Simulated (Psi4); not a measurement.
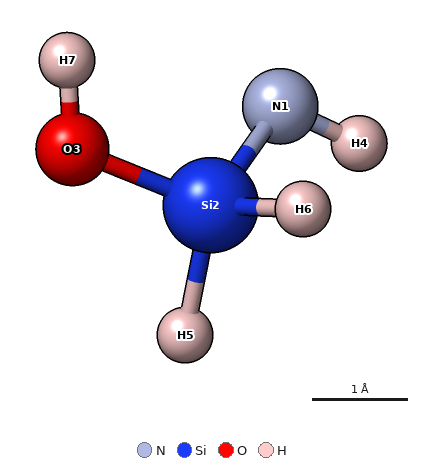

Figure 1. The input geometry (ball-and-stick view, seen at a tilt; atoms are numbered from 1 in the order of the input).

# Run report: SiNH4O, single-point calculation

- system: SiNH4O, multiplicity 2
- method: HF/aug-pcseg-2, UHF, DKH2 (Psi4 1.11)

The geometry comes from this level: PBE0-D4/def2-TZVP.

Input (h4nosi.py)
```python
import psi4

psi4.set_memory(1600000000)
psi4.set_num_threads(1)
psi4.core.set_output_file('run.log', False)

with open('h4nosi.xyz') as f:
    atoms = ''.join(f.readlines()[2:])
m = psi4.geometry('0 2\n' + atoms + '')

psi4.set_options({
    'basis': 'aug-pcseg-2',
    'reference': 'uhf',
    'relativistic': 'dkh',
    'dkh_order': 2,
})

e_tot = psi4.energy('scf', molecule=m)
print(f'total energy {e_tot:.8f} hartree = {e_tot * 27.211386:.5f} eV')
```

File h4nosi.xyz
```
7
H4NOSi
N     -1.219700    -0.362600     0.666700
Si     0.116600     0.212100    -0.290000
O      1.398500    -0.795100    -0.146900
H     -2.101000     0.125500     0.496300
H     -0.184300     0.263000    -1.742100
H      0.414600     1.577200     0.236200
H      1.636600    -1.088000     0.734200
```

Launched with:
```bash
python h4nosi.py
```

The program's output
```
Relativistic analytic gradients are not implemented yet, re-routing to finite differences.

   => Loading Basis Set <=

    Name: AUG-PCSEG-2
    Role: ORBITAL
    Keyword: BASIS

         ---------------------------------------------------------
                                   SCF
                              UHF Reference
                        1 Threads,   1525 MiB Core
         ---------------------------------------------------------

  ==> Geometry <==

    Molecular point group: c1
    Full point group: C1

    Geometry (in Angstrom), charge = 0, multiplicity = 2:

       Center              X                  Y                   Z               Mass
    ------------   -----------------  -----------------  -----------------  -----------------
         N           -1.353807790446    -0.185575857366     0.689353652078    14.003074004430
         SI          -0.017507790446     0.389124142634    -0.267346347922    27.976926534650
         O            1.264392209554    -0.618075857366    -0.124246347922    15.994914619570
         H           -2.235107790446     0.302524142634     0.518953652078     1.007825032230
         H           -0.318407790446     0.440024142634    -1.719446347922     1.007825032230
         H            0.280492209554     1.754224142634     0.258853652078     1.007825032230
         H            1.502492209554    -0.910975857366     0.756853652078     1.007825032230

  Running in c1 symmetry.

  Rotational constants: A =      0.77567  B =      0.24717  C =      0.20253 [cm^-1]
  Rotational constants: A =  23254.07600  B =   7409.86461  C =   6071.62181 [MHz]
  Nuclear repulsion =  110.722823444241286

  Charge       = 0
  Multiplicity = 2
  Electrons    = 33
  Nalpha       = 17
  Nbeta        = 16

  ==> Algorithm <==

  SCF Algorithm Type is DF.
  DIIS enabled.
  MOM disabled.
  Fractional occupation disabled.
  Guess Type is SAD.
  Energy threshold   = 1.00e-06
  Density threshold  = 1.00e-06
  Integral threshold = 1.00e-12

  ==> Primary Basis <==

  Basis Set: AUG-PCSEG-2
    Blend: AUG-PCSEG-2
    Number of shells: 80
    Number of basis functions: 234
    Number of Cartesian functions: 269
    Spherical Harmonics?: true
    Max angular momentum: 3

   => Loading Basis Set <=

    Name: (AUG-PCSEG-2 AUX)
    Role: JKFIT
    Keyword: DF_BASIS_SCF

   => Loading Basis Set <=

    Name: (AUG-PCSEG-2 AUX)
    Role: DECON
    Keyword: BASIS_RELATIVISTIC

  ==> Integral Setup <==

  DFHelper Memory: AOs need 0.156 GiB; user supplied 1.118 GiB.
  SCF_SUBTYPE=INCORE selected. In-core MEM_DF algorithm will be used.
  Using in-core AOs.

  ==> MemDFJK: Density-Fitted J/K Matrices <==

    J tasked:                   Yes
    K tasked:                   Yes
    wK tasked:                   No
    Memory [MiB]:              1144
    Algorithm:                 Core
    Schwarz Cutoff:           1E-12
    Mask sparsity (%):       0.5808
    Fitting Condition:        1E-10

   => Auxiliary Basis Set <=

  Basis Set: (AUG-PCSEG-2 AUX)
    Blend: DEF2-UNIVERSAL-JKFIT
    Number of shells: 112
    Number of basis functions: 354
    Number of Cartesian functions: 421
    Spherical Harmonics?: true
    Max angular momentum: 4

    Computing 2-order Douglas-Kroll-Hess integrals.
    Adding Douglas-Kroll-Hess corrections to the potential integrals.
  Minimum eigenvalue in the overlap matrix is 2.5308739685E-05.
  Reciprocal condition number of the overlap matrix is 2.1012172709E-06.
    Using symmetric orthogonalization.

  ==> Pre-Iterations <==

  SCF Guess: Superposition of Atomic Densities via on-the-fly atomic UHF (no occupation information).

   -------------------------
    Irrep   Nso     Nmo
   -------------------------
     A        234     234
   -------------------------
    Total     234     234
   -------------------------

  ==> Iterations <==

                           Total Energy        Delta E     RMS |[F,P]|

   @DF-UHF iter SAD:  -420.16244749573309   -4.20162e+02   0.00000e+00
   @DF-UHF iter   1:  -420.99619808082076   -8.33751e-01   2.77598e-03 ADIIS/DIIS
   @DF-UHF iter   2:  -421.15736014556597   -1.61162e-01   2.01304e-03 ADIIS/DIIS
   @DF-UHF iter   3:  -421.25932099564727   -1.01961e-01   3.50583e-04 ADIIS/DIIS
   @DF-UHF iter   4:  -421.27318845195748   -1.38675e-02   1.28878e-04 ADIIS/DIIS
   @DF-UHF iter   5:  -421.27511456162284   -1.92611e-03   6.26552e-05 DIIS
   @DF-UHF iter   6:  -421.27542573619871   -3.11175e-04   3.22266e-05 DIIS
   @DF-UHF iter   7:  -421.27553891346457   -1.13177e-04   1.46269e-05 DIIS
   @DF-UHF iter   8:  -421.27556427570238   -2.53622e-05   5.83520e-06 DIIS
   @DF-UHF iter   9:  -421.27556885304097   -4.57734e-06   3.34761e-06 DIIS
   @DF-UHF iter  10:  -421.27557144440073   -2.59136e-06   2.50166e-06 DIIS
   @DF-UHF iter  11:  -421.27557361686684   -2.17247e-06   1.99592e-06 DIIS
   @DF-UHF iter  12:  -421.27557613616540   -2.51930e-06   1.32359e-06 DIIS
   @DF-UHF iter  13:  -421.27557760708612   -1.47092e-06   6.10853e-07 DIIS
   @DF-UHF iter  14:  -421.27557783509133   -2.28005e-07   2.41431e-07 DIIS
  Energy and wave function converged.

  ==> Post-Iterations <==

   @Spin Contamination Metric:   9.506664585E-03
   @S^2 Expected:                7.500000000E-01
   @S^2 Observed:                7.595066646E-01
   @S   Expected:                5.000000000E-01
   @S   Observed:                5.000000000E-01

    Orbital Energies [Eh]
    ---------------------

    Alpha Occupied:

       1A    -68.927285     2A    -20.572705     3A    -15.591497
       4A     -6.161738     5A     -4.248272     6A     -4.247958
       7A     -4.247895     8A     -1.350158     9A     -1.155321
      10A     -0.759953    11A     -0.666011    12A     -0.601954
      13A     -0.568524    14A     -0.548019    15A     -0.519266
      16A     -0.466390    17A     -0.453104

    Alpha Virtual:

      18A      0.023109    19A      0.030899    20A      0.036780
      21A      0.037760    22A      0.053930    23A      0.056476
      24A      0.065675    25A      0.093661    26A      0.095983
      27A      0.101171    28A      0.110473    29A      0.125796
      30A      0.129305    31A      0.131087    32A      0.142974
      33A      0.147986    34A      0.159761    35A      0.168779
      36A      0.174189    37A      0.179390    38A      0.185927
      39A      0.191161    40A      0.197795    41A      0.219734
      42A      0.237175    43A      0.244028    44A      0.246306
      45A      0.250696    46A      0.254859    47A      0.262412
      48A      0.270262    49A      0.277420    50A      0.288414
      51A      0.297583    52A      0.301009    53A      0.308221
      54A      0.323223    55A      0.329170    56A      0.340873
      57A      0.342790    58A      0.351898    59A      0.359343
      60A      0.370567    61A      0.374961    62A      0.385387
      63A      0.396131    64A      0.398118    65A      0.409913
      66A      0.421682    67A      0.434553    68A      0.448179
      69A      0.451435    70A      0.455728    71A      0.459152
      72A      0.469273    73A      0.482938    74A      0.488905
      75A      0.498263    76A      0.503364    77A      0.512837
      78A      0.517700    79A      0.522089    80A      0.535092
      81A      0.537446    82A      0.551390    83A      0.552623
      84A      0.558389    85A      0.564868    86A      0.571980
      87A      0.589395    88A      0.594138    89A      0.598396
      90A      0.601756    91A      0.613550    92A      0.628617
      93A      0.649855    94A      0.666403    95A      0.710414
      96A      0.720615    97A      0.725348    98A      0.757402
      99A      0.788855   100A      0.796197   101A      0.805734
     102A      0.815256   103A      0.823985   104A      0.827847
     105A      0.843721   106A      0.848083   107A      0.856661
     108A      0.869766   109A      0.883816   110A      0.898567
     111A      0.914273   112A      0.927617   113A      0.955658
     114A      0.970330   115A      0.998923   116A      1.009922
     117A      1.048573   118A      1.061694   119A      1.073221
     120A      1.093162   121A      1.138315   122A      1.157451
     123A      1.167788   124A      1.213145   125A      1.233525
     126A      1.257436   127A      1.284785   128A      1.330469
     129A      1.354958   130A      1.356693   131A      1.398269
     132A      1.433581   133A      1.447053   134A      1.520345
     135A      1.573660   136A      1.669609   137A      1.716897
     138A      1.756832   139A      1.794519   140A      1.805357
     141A      1.834273   142A      1.857699   143A      1.859950
     144A      1.905434   145A      1.972731   146A      2.000476
     147A      2.022046   148A      2.049892   149A      2.090766
     150A      2.167390   151A      2.226116   152A      2.245446
     153A      2.252140   154A      2.294203   155A      2.351575
     156A      2.371085   157A      2.408564   158A      2.416707
     159A      2.496690   160A      2.553746   161A      2.605028
     162A      2.649312   163A      2.686654   164A      2.707307
     165A      2.827954   166A      2.925329   167A      3.127620
     168A      3.367665   169A      3.422098   170A      3.677828
     171A      3.729093   172A      3.815429   173A      3.838177
     174A      3.861679   175A      3.905953   176A      3.945676
     177A      3.967342   178A      4.011203   179A      4.096399
     180A      4.132108   181A      4.155943   182A      4.187020
     183A      4.203497   184A      4.216294   185A      4.240739
     186A      4.303754   187A      4.358959   188A      4.392035
     189A      4.438907   190A      4.520769   191A      4.557672
     192A      4.608464   193A      4.624343   194A      4.675103
     195A      4.716610   196A      4.744727   197A      4.779554
     198A      4.801393   199A      4.851953   200A      4.892367
     201A      4.958031   202A      4.971933   203A      4.995965
     204A      5.036720   205A      5.076237   206A      5.099944
     207A      5.123825   208A      5.143160   209A      5.180033
     210A      5.196852   211A      5.340513   212A      5.421631
     213A      5.455943   214A      5.584211   215A      5.619906
     216A      5.659417   217A      5.698256   218A      5.795089
     219A      5.852562   220A      5.867950   221A      6.121956
     222A      6.180449   223A      6.241952   224A      6.489173
     225A      6.551129   226A      6.678073   227A      6.851342
     228A      6.935209   229A      6.974164   230A      7.017706
     231A      7.311479   232A      7.686068   233A      7.898644
     234A     16.945113

    Beta Occupied:

       1A    -68.927909     2A    -20.572992     3A    -15.560786
       4A     -6.162600     5A     -4.249376     6A     -4.248770
       7A     -4.248676     8A     -1.350685     9A     -1.036885
      10A     -0.756508    11A     -0.653985    12A     -0.583792
      13A     -0.560861    14A     -0.527250    15A     -0.466739
      16A     -0.429900

    Beta Virtual:

      17A      0.023453    18A      0.030851    19A      0.034763
      20A      0.037950    21A      0.052445    22A      0.054691
      23A      0.056590    24A      0.068524    25A      0.094819
      26A      0.101158    27A      0.107242    28A      0.111626
      29A      0.128483    30A      0.130190    31A      0.135670
      32A      0.143363    33A      0.148681    34A      0.160802
      35A      0.170734    36A      0.174487    37A      0.179698
      38A      0.187981    39A      0.192380    40A      0.204214
      41A      0.220071    42A      0.238548    43A      0.243809
      44A      0.247726    45A      0.250809    46A      0.261706
      47A      0.268215    48A      0.273788    49A      0.281441
      50A      0.294578    51A      0.301681    52A      0.308267
      53A      0.310745    54A      0.325374    55A      0.334200
      56A      0.343486    57A      0.344695    58A      0.352995
      59A      0.364796    60A      0.375495    61A      0.379999
      62A      0.387038    63A      0.398273    64A      0.402385
      65A      0.410683    66A      0.425816    67A      0.438770
      68A      0.449660    69A      0.454563    70A      0.460151
      71A      0.461049    72A      0.470272    73A      0.483573
      74A      0.491943    75A      0.498428    76A      0.506933
      77A      0.513294    78A      0.518121    79A      0.525549
      80A      0.537661    81A      0.538622    82A      0.554455
      83A      0.559010    84A      0.565610    85A      0.569603
      86A      0.575983    87A      0.592046    88A      0.596888
      89A      0.604057    90A      0.606137    91A      0.617845
      92A      0.629629    93A      0.654280    94A      0.669475
      95A      0.710924    96A      0.721858    97A      0.730295
      98A      0.761137    99A      0.795283   100A      0.804532
     101A      0.814953   102A      0.821408   103A      0.826465
     104A      0.845294   105A      0.847691   106A      0.859672
     107A      0.869206   108A      0.880240   109A      0.888065
     110A      0.900915   111A      0.924367   112A      0.929382
     113A      0.957772   114A      0.971636   115A      1.002380
     116A      1.012497   117A      1.050638   118A      1.067567
     119A      1.079085   120A      1.096882   121A      1.141924
     122A      1.159819   123A      1.169119   124A      1.221486
     125A      1.244747   126A      1.259698   127A      1.287320
     128A      1.335011   129A      1.359902   130A      1.362068
     131A      1.399881   132A      1.436350   133A      1.468809
     134A      1.527279   135A      1.573820   136A      1.676086
     137A      1.739167   138A      1.760289   139A      1.799505
     140A      1.818808   141A      1.840748   142A      1.860006
     143A      1.873326   144A      1.915637   145A      1.982897
     146A      2.003916   147A      2.033297   148A      2.081999
     149A      2.108274   150A      2.172301   151A      2.231628
     152A      2.249253   153A      2.253510   154A      2.297353
     155A      2.372579   156A      2.381399   157A      2.413754
     158A      2.436785   159A      2.505272   160A      2.562061
     161A      2.632732   162A      2.683262   163A      2.702014
     164A      2.713274   165A      2.841144   166A      2.930668
     167A      3.129596   168A      3.388463   169A      3.428999
     170A      3.683442   171A      3.737161   172A      3.821609
     173A      3.844486   174A      3.874714   175A      3.922433
     176A      3.961062   177A      3.977880   178A      4.033336
     179A      4.106203   180A      4.141506   181A      4.161014
     182A      4.189334   183A      4.205418   184A      4.225335
     185A      4.245330   186A      4.312705   187A      4.373599
     188A      4.397179   189A      4.449300   190A      4.522462
     191A      4.559805   192A      4.617838   193A      4.630183
     194A      4.677896   195A      4.720170   196A      4.747409
     197A      4.782630   198A      4.808825   199A      4.861744
     200A      4.899238   201A      4.960842   202A      4.978753
     203A      5.000548   204A      5.038653   205A      5.079124
     206A      5.101305   207A      5.126692   208A      5.143244
     209A      5.182937   210A      5.197545   211A      5.344469
     212A      5.437390   213A      5.458335   214A      5.588437
     215A      5.629122   216A      5.671814   217A      5.739198
     218A      5.800687   219A      5.880454   220A      5.923304
     221A      6.146526   222A      6.189349   223A      6.265888
     224A      6.489293   225A      6.551129   226A      6.688041
     227A      6.853176   228A      6.941129   229A      6.975979
     230A      7.019025   231A      7.311412   232A      7.685969
     233A      7.898611   234A     16.944780

    Final Occupation by Irrep:
              A
    DOCC [    16 ]
    SOCC [     1 ]
    NA   [    17 ]
    NB   [    16 ]

  @DF-UHF Final Energy:  -421.27557783509133

   => Energetics <=

    Nuclear Repulsion Energy =            110.7228234442412855
    One-Electron Energy =                -802.5730114982159193
    Two-Electron Energy =                 270.5746102188833220
    Total Energy =                       -421.2755778350913261

  UHF NO Occupations:
  HONO-2 :   15  A 1.9992445
  HONO-1 :   16  A 1.9971452
  HONO-0 :   17  A 1.0000000
  LUNO+0 :   18  A 0.0028548
  LUNO+1 :   19  A 0.0007555
  LUNO+2 :   20  A 0.0006508
  LUNO+3 :   21  A 0.0004597

Computation Completed

Properties will be evaluated at   0.000000,   0.000000,   0.000000 [a0]

Properties computed using the SCF density matrix

 Multipole Moments:

 ------------------------------------------------------------------------------------
     Multipole            Electronic (a.u.)      Nuclear  (a.u.)        Total (a.u.)
 ------------------------------------------------------------------------------------

 L = 1.  Multiply by 2.5417464519 to convert [e a0] to [Debye]
 Dipole X            :          0.4368590           -0.7127236           -0.2758646
 Dipole Y            :         -1.1126564            1.4926884            0.3800320
 Dipole Z            :          0.3648110           -0.1816584            0.1831526
 Magnitude           :                                                    0.5040540

 ------------------------------------------------------------------------------------

	total time  =          8 seconds =       0.13 minutes
```

Results in brief

| quantity | value |
| --- | --- |
| outcome | converged |
| total energy | −421.275578 hartree |
| basis functions | 234 |
| ⟨S²⟩ | 0.760 |
| dipole moment | 1.28 D |
| hardware | 1 thread of AMD EPYC (Zen 3), 64 GiB of memory available, shared host |
| wall time | 11 s |
| peak memory | 0.38 GiB |
